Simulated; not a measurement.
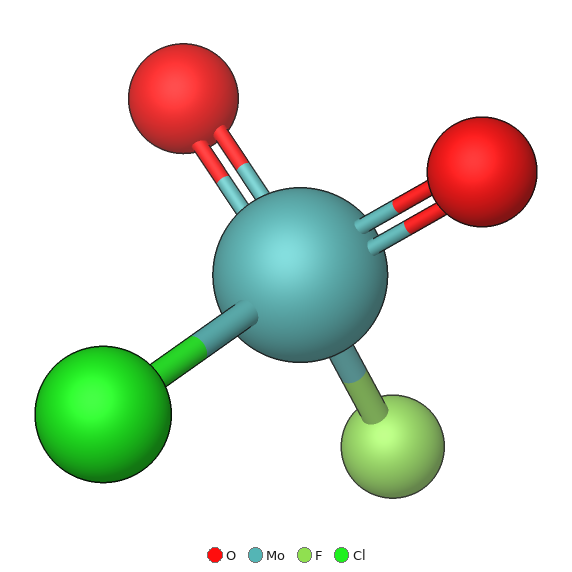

The species is neutral and a spin singlet. The computed structure is the end point of a PBE-D4/def2-SVP optimisation. No frequency run is at hand to confirm it as a minimum. Level of theory: RKS PBE-D4/def2-SVP, core potentials on Mo.

Computed properties:

The species is MoClO₂F (`[O]=[Mo](=[O])([F])[Cl]`).
- dipole moment: 1.16 D

Cost: a run of the calculation behind this (5 atoms in its input) took 5.5 s (wall time) on 4 threads of Arm Neoverse V1. The host was shared with other jobs. The program was a development build.
